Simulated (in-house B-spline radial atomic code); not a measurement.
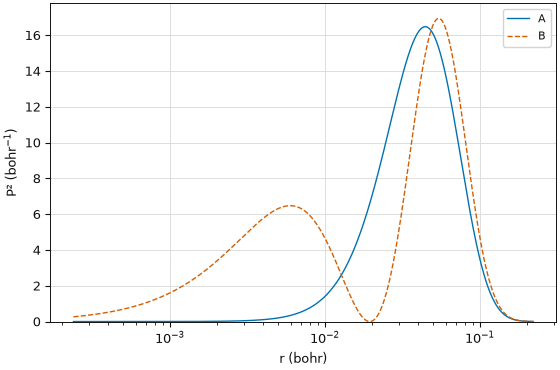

The polonium ion Po⁷⁷⁺ in the configuration [He] 2s2 2p3 (high spin). The calculation used an in-house B-spline radial code at this level: scalar-relativistic (spin-free one-electron X2C) LDA (Slater, PW92), spin-polarised, spherical fractional occupations, Fermi nucleus, basis-set limit. Radial functions and radii carry no picture-change correction.

The plot shows the radial probability densities P² of 2s up and 2p up.

Which curve belongs to which orbital?

Answer. A is 2p up; B is 2s up. 2p up: outer maximum at 0.0443 bohr, ⟨r⟩ = 0.0568 bohr, 0 nodes, eigenvalue −22.51 keV; 2s up: outer maximum at 0.0541 bohr, ⟨r⟩ = 0.0627 bohr, 1 node, eigenvalue −24.75 keV.

Time and hardware: the run behind this needed 0.19 s of wall time on one thread (processor not recorded).
